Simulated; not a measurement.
C4H10F2O2Zr (SMILES CC[O][Zr]([F])([F])[O]CC)

Input file:

```
crystal:
  periodic: [false, false, false]
  atoms:
    - {symbol: C, position_ang: [-2.955944, -1.860902, -1.875024]}
    - {symbol: C, position_ang: [-1.568002, -1.896824, -1.277149]}
    - {symbol: O, position_ang: [-1.193560, -0.639529, -0.794186]}
    - {symbol: Zr, position_ang: [-0.588362, 1.025323, -0.092684]}
    - {symbol: F, position_ang: [-0.468109, 2.304017, -1.521080]}
    - {symbol: F, position_ang: [-1.839114, 1.643226, 1.227772]}
    - {symbol: O, position_ang: [1.125793, 0.828602, 0.715441]}
    - {symbol: C, position_ang: [2.378429, 0.600650, 1.292670]}
    - {symbol: C, position_ang: [2.907199, 1.849264, 1.960855]}
    - {symbol: H, position_ang: [-3.234120, -2.850065, -2.247102]}
    - {symbol: H, position_ang: [-2.998134, -1.155558, -2.707625]}
    - {symbol: H, position_ang: [-3.689823, -1.555779, -1.126144]}
    - {symbol: H, position_ang: [-0.838207, -2.218606, -2.029521]}
    - {symbol: H, position_ang: [-1.527476, -2.619210, -0.453246]}
    - {symbol: H, position_ang: [2.289342, -0.212630, 2.022702]}
    - {symbol: H, position_ang: [3.071584, 0.264409, 0.512489]}
    - {symbol: H, position_ang: [2.228382, 2.180627, 2.749463]}
    - {symbol: H, position_ang: [3.885537, 1.654972, 2.407374]}
    - {symbol: H, position_ang: [3.014585, 2.658014, 1.234975]}
basis:
  gaussian: {orbitals: def2-TZVPP}
hamiltonian: {xc: pbe0, dispersion: d4}
output: {orbitals: {seedname: orbitals}}
```

Launched as:

```sh
dft run in.yaml --threads 4 --pin off --events-out ev --progress --plain --max-ram 46080MiB --backend cuda --devices 0, --max-vram 37GiB
```

Geometry: PBE0-D4/def2-TZVP; core potentials replace the inner electrons of Zr.

Theory: RKS PBE0-D4/def2-TZVPP.

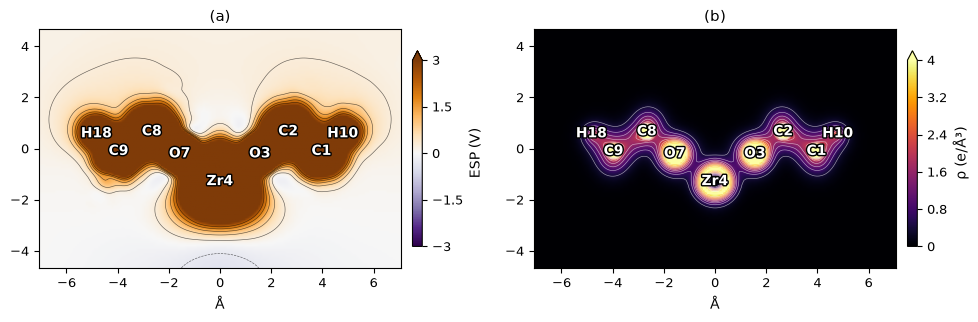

Figure 1. (a) electrostatic potential; (b) electron density on the plane of atoms O3, Zr4 and O7.

What does the map show?

The section cuts through C, O, Zr and H sites. C–O (1.40 Å): the density is about 2.1 e/Å³ at the midpoint, with its minimum of 1.8 e/Å³ about 0.5 Å from C. C–C (1.51 Å): ρ is about 1.7 e/Å³ halfway. Zr–O (1.91 Å): ρ at the midpoint is about 0.94 e/Å³. C–H (1.09 Å): the density is about 2 e/Å³ at the midpoint. In this plane, outside the dense part of the molecule, the potential is most negative (−0.4 V) near F6, which lies off the plane.

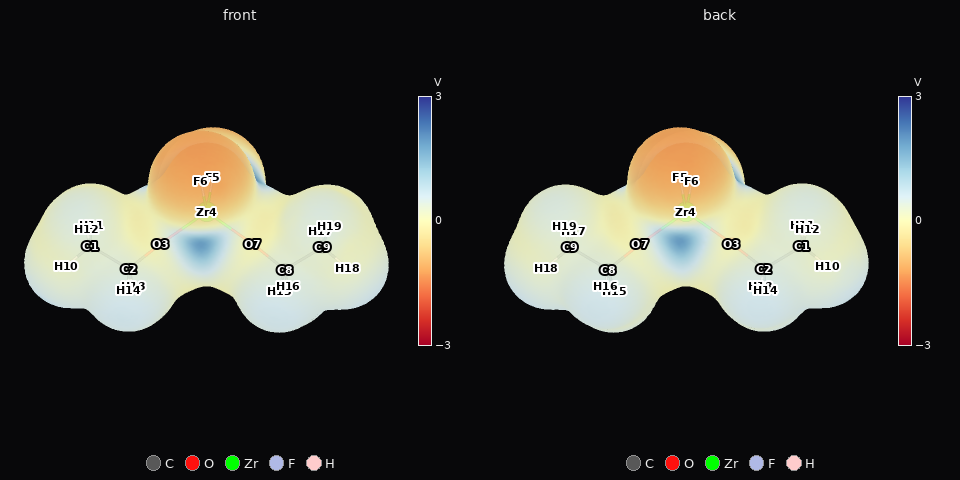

Figure 2. The electrostatic potential painted on the density surface at 0.001 e/bohr³, seen from the front and from behind; red is negative and blue positive.

Where is the surface potential most negative and most positive?

The most negative region (about −1.3 V) lies over F5 and F6, the most positive (about +2.0 V) over Zr4.

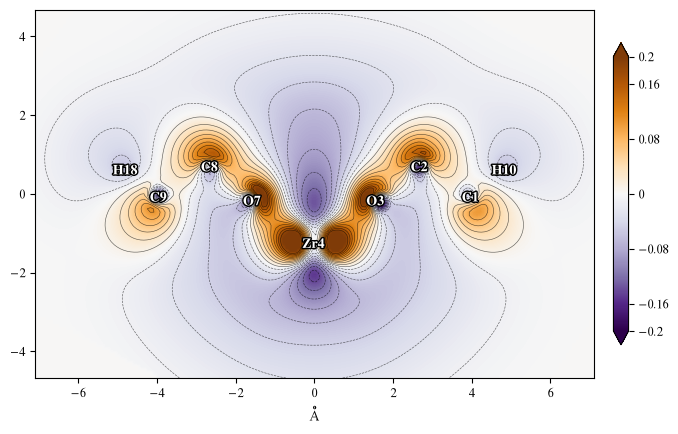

Figure 3. The LUMO on the plane of atoms O3, Zr4 and O7 (values in Å⁻³ᐟ²; the overall sign is arbitrary).

Where does this orbital lie, and at what energy?

It lies mainly on Zr4 (about 60 %). Its energy is −0.20 eV.

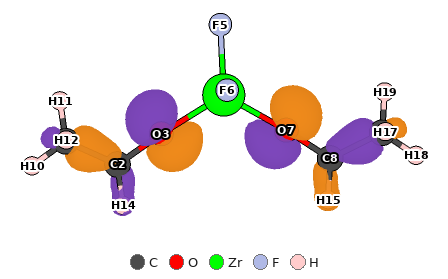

Figure 4. The HOMO at ±0.15 Å⁻³ᐟ² (orange and purple are the two phases), seen at a tilt.

Where does this orbital lie, and at what energy?

It lies mainly on O3 (about 30 %), O7 (about 30 %), Zr4 (about 5 %), C2 (about 5 %) and C8 (about 5 %). Its energy is −8.36 eV.

Cost: the PBE0-D4/def2-TZVPP single point behind this (19 atoms in its input) took 2.4 s on one NVIDIA H100 GPU, with 4 threads of AMD EPYC 7R13. The host and GPU were shared, and the program was a development build.
